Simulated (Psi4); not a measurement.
# C4H10O (2-methyl-1-propanol) at MP3/cc-pVDZ

Aim: the energy change on altering one bond length of C4H10O (2-methyl-1-propanol) at MP3/cc-pVDZ, from 2 runs. 

Program for the calculation: Psi4 1.11.

1 further run of the same task is left out (it didn't finish).

### Step 1. The structure to begin with

The species is C4H10O (15 atoms), meant as a singlet with charge 0. As SMILES, `CC(C)CO`. The shape is that of a PBE0-D4/def2-TZVP optimisation. This is one conformer, not always the lowest.

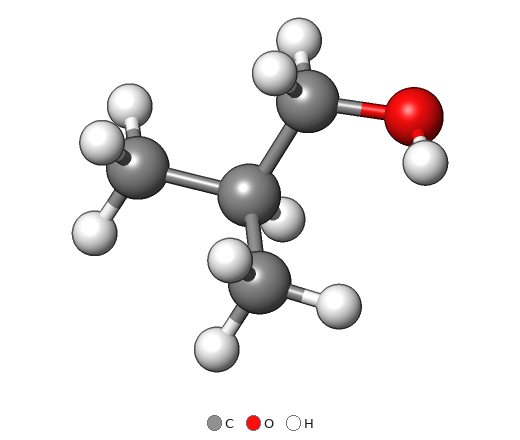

Viewed from a chosen angle; carbon grey, oxygen red, hydrogen white.

### Step 2. The energy at MP3/cc-pVDZ

c4h10o.xyz reads:

```xyz
15
C4H10O
C     -0.894400    -0.093100     1.101200
C      0.344700     0.123400     0.245900
C      1.128800    -1.169000     0.078800
C     -0.012300     0.687300    -1.122400
O     -0.647600     1.946300    -1.078300
H     -1.432100     0.840900     1.285900
H     -0.631200    -0.507000     2.077500
H     -1.582400    -0.796400     0.619200
H      0.983900     0.863600     0.742600
H      2.031500    -1.015500    -0.518300
H      0.523400    -1.931600    -0.421700
H      1.433000    -1.573600     1.046800
H      0.899800     0.836400    -1.706300
H     -0.629200    -0.045900    -1.666100
H     -1.515900     1.834100    -0.684800
```

run.py reads:

```python
import psi4

psi4.set_memory('1600 MB')
psi4.set_num_threads(1)
psi4.core.set_output_file('c4h10o.out', False)

with open('c4h10o.xyz') as f:
    atoms = ''.join(f.readlines()[2:])
molecule = psi4.geometry('0 1\n' + atoms + 'symmetry c1')

psi4.set_options({
    'basis': 'cc-pVDZ',
    'puream': True,
    'e_convergence': 1e-09,
    'd_convergence': 1e-08,
    'scf_type': 'pk',
    'num_frozen_docc': 5,
    'mp_type': 'conv',
})

e = psi4.energy("mp3", molecule=molecule)
print(f'mp3 energy: {e:.10f} Eh')
```

On the command line:

```console
$ python run.py
```

c4h10o.out (excerpt; [...] marks lines left out):

```text
[...]
  Running in c1 symmetry.
[...]
  Nuclear repulsion =  193.835868581027654
[...]
  Multiplicity = 1
[...]
  Nalpha       = 21
  Nbeta        = 21
[...]
    Number of basis functions: 120
[...]
   @RHF iter   1:  -232.00382412675779   -5.02803e-01   4.29489e-03 DIIS/ADIIS
[...]
   @RHF iter  11:  -232.16723946027997   -1.30740e-11   7.22588e-09 DIIS
[...]
    Orbital Energies [Eh]
    ---------------------
    Doubly Occupied:
       1A    -20.549100     2A    -11.270930     3A    -11.226895
       4A    -11.224606     5A    -11.222384     6A     -1.356025
       7A     -1.084804     8A     -0.938325     9A     -0.913458
      10A     -0.778463    11A     -0.695937    12A     -0.621475
      13A     -0.613990    14A     -0.601690    15A     -0.544488
      16A     -0.536346    17A     -0.531807    18A     -0.489151
      19A     -0.478300    20A     -0.461515    21A     -0.423835
[...]
  @RHF Final Energy:  -232.16723946027997
   => Energetics <=
    Nuclear Repulsion Energy =            193.8358685810276540
    One-Electron Energy =                -698.8791650898299395
    Two-Electron Energy =                 272.8760570485223411
    Total Energy =                       -232.1672394602799727
[...]
 Multipole Moments:
 ------------------------------------------------------------------------------------
     Multipole            Electronic (a.u.)      Nuclear  (a.u.)        Total (a.u.)
 ------------------------------------------------------------------------------------
 L = 1.  Multiply by 2.5417464519 to convert [e a0] to [Debye]
 Dipole X            :         -0.7238726            0.5126918           -0.2111809
 Dipole Y            :          3.8913734           -4.4574226           -0.5660492
 Dipole Z            :         -2.0514919            2.3450640            0.2935721
 Magnitude           :                                                    0.6717095
[...]
	SCS-MP2 Total Energy (a.u.)        :  -232.93352968675188
	SOS-MP2 Total Energy (a.u.)        :  -232.93163085752263
[...]
	SOS-PI-MP2 Total Energy (a.u.)     :  -232.99043019577206
[...]
	MP2 Total Energy (a.u.)            :  -232.93732734521029
[...]
	SCS-MP3 Total Energy (a.u.)        :  -232.94671621986794
[...]
	MP3 Total Energy (a.u.)            :  -232.99007347767454
[...]
```

On the terminal:

```text
mp3 energy: -232.9900734777 Eh
```

Wall time 25 s (1 thread of Intel Xeon Platinum 8488C (Sapphire Rapids), shared host); peak memory 1.6 GiB.

### Step 3. The distorted shape, same level

c4h10o.inp reads:

```
memory 1600 MB

molecule m {
  C
  C 1 R2
  C 2 R3 1 A3
  C 2 R4 3 A4 1 D4
  O 4 R5 2 A5 3 D5
  H 1 R6 2 A6 3 D6
  H 1 R7 6 A7 2 D7
  H 1 R8 7 A8 6 D8
  H 2 R9 3 A9 4 D9
  H 3 R10 2 A10 1 D10
  H 3 R11 10 A11 2 D11
  H 3 R12 10 A12 11 D12
  H 4 R13 5 A13 2 D13
  H 4 R14 13 A14 5 D14
  H 5 R15 4 A15 13 D15

  R2 = 1.521111
  R3 = 1.520866
  A3 = 111.1498
  R4 = 1.522392
  A4 = 109.68871
  D4 = -123.81078
  R5 = 1.410898
  A5 = 114.08075
  D5 = -175.06232
  R6 = 1.093431
  A6 = 111.96174
  D6 = 176.16588
  R7 = 1.092588
  A7 = 106.92454
  D7 = 121.90997
  R8 = 1.095582
  A8 = 107.5307
  D8 = -116.11377
  R9 = 2.4132
  A9 = 108.82983
  D9 = -116.84533
  R10 = 1.093141
  A10 = 111.49567
  D10 = -178.84885
  R11 = 1.094791
  A11 = 107.74272
  D11 = 121.93322
  R12 = 1.092366
  A12 = 107.82337
  D12 = 115.78254
  R13 = 1.093205
  A13 = 105.70448
  D13 = -120.44666
  R14 = 1.101707
  A14 = 107.11935
  D14 = 118.34682
  R15 = 0.959883
  A15 = 108.41079
  D15 = 171.83812
  symmetry c1
}

set {
  basis           cc-pVDZ
  reference       rhf
  puream          true
  e_convergence   1e-09
  d_convergence   1e-08
  scf_type        pk
  num_frozen_docc 5
  mp_type         conv
}

e_tot = energy("mp3")
```

On the command line:

```console
$ psi4 -i c4h10o.inp -o c4h10o.out -n 1
```

c4h10o.out (excerpt; [...] marks lines left out):

```text
[...]
  Running in c1 symmetry.
[...]
  Nuclear repulsion =  189.948539791942324
[...]
  Multiplicity = 1
[...]
  Nalpha       = 21
  Nbeta        = 21
[...]
    Number of basis functions: 120
[...]
   @RHF iter   1:  -231.75163300312443   -7.05377e-01   4.55142e-03 DIIS/ADIIS
[...]
   @RHF iter  12:  -231.97395646054491   -1.21645e-11   8.24036e-09 DIIS
[...]
    Orbital Energies [Eh]
    ---------------------
    Doubly Occupied:
       1A    -20.562624     2A    -11.329348     3A    -11.300316
       4A    -11.253858     5A    -11.250840     6A     -1.370164
       7A     -1.105938     8A     -0.965681     9A     -0.939115
      10A     -0.770341    11A     -0.698556    12A     -0.645379
      13A     -0.634962    14A     -0.606917    15A     -0.567506
      16A     -0.555601    17A     -0.553840    18A     -0.513175
      19A     -0.496026    20A     -0.452737    21A     -0.298525
[...]
  @RHF Final Energy:  -231.97395646054491
   => Energetics <=
    Nuclear Repulsion Energy =            189.9485397919423235
    One-Electron Energy =                -690.1020958804851944
    Two-Electron Energy =                 268.1795996279979590
    Total Energy =                       -231.9739564605449118
[...]
 Multipole Moments:
 ------------------------------------------------------------------------------------
     Multipole            Electronic (a.u.)      Nuclear  (a.u.)        Total (a.u.)
 ------------------------------------------------------------------------------------
 L = 1.  Multiply by 2.5417464519 to convert [e a0] to [Debye]
 Dipole X            :          3.2530672           -2.1181066            1.1349606
 Dipole Y            :          2.9911726           -4.1632517           -1.1720790
 Dipole Z            :          0.3365518           -1.1983876           -0.8618357
 Magnitude           :                                                    1.8451736
[...]
	SCS-MP2 Total Energy (a.u.)        :  -232.76312878176799
	SOS-MP2 Total Energy (a.u.)        :  -232.76291852863085
[...]
	SOS-PI-MP2 Total Energy (a.u.)     :  -232.82360791848362
[...]
	MP2 Total Energy (a.u.)            :  -232.76354928804236
[...]
	SCS-MP3 Total Energy (a.u.)        :  -232.77689679165528
[...]
	MP3 Total Energy (a.u.)            :  -232.81862132759153
[...]
```

Run time: 26 s. Hardware: 1 thread of Intel Xeon Platinum 8488C (Sapphire Rapids), shared host; peak memory 1.6 GiB.

### Step 4. What came out

Level: MP3/cc-pVDZ, 5 core orbitals frozen.

| quantity | value |
| --- | --- |
| first shape: total energy | -232.99007 Eh |
| first shape: HOMO energy (Hartree–Fock orbitals) | -11.53 eV |
| first shape: LUMO energy (Hartree–Fock orbitals) | 4.77 eV |
| first shape: HOMO–LUMO gap (Hartree–Fock orbitals) | 16.30 eV |
| first shape: correlation energy (5 core orbitals frozen) | -822.8 mEh |
| distorted shape: total energy | -232.81862 Eh |
| distorted shape: HOMO energy (Hartree–Fock orbitals) | -8.12 eV |
| distorted shape: LUMO energy (Hartree–Fock orbitals) | 0.98 eV |
| distorted shape: HOMO–LUMO gap (Hartree–Fock orbitals) | 9.10 eV |
| distorted shape: correlation energy (5 core orbitals frozen) | -844.7 mEh |
| energy change with the C2–H9 bond stretched from 1.097 to 2.413 Å | 4.665 eV |

In words: One bond (distorted shape) is far stretched, which a spin-restricted single reference describes badly; perturbation theory on it can break down and give far too much correlation. With the C2–H9 bond stretched from 1.097 to 2.413 Å the energy rises by 4.67 eV (108 kcal/mol). The first shape isn't relaxed at this level, so the change isn't measured from a minimum. A restricted reference can't describe the breaking bond well at this length.
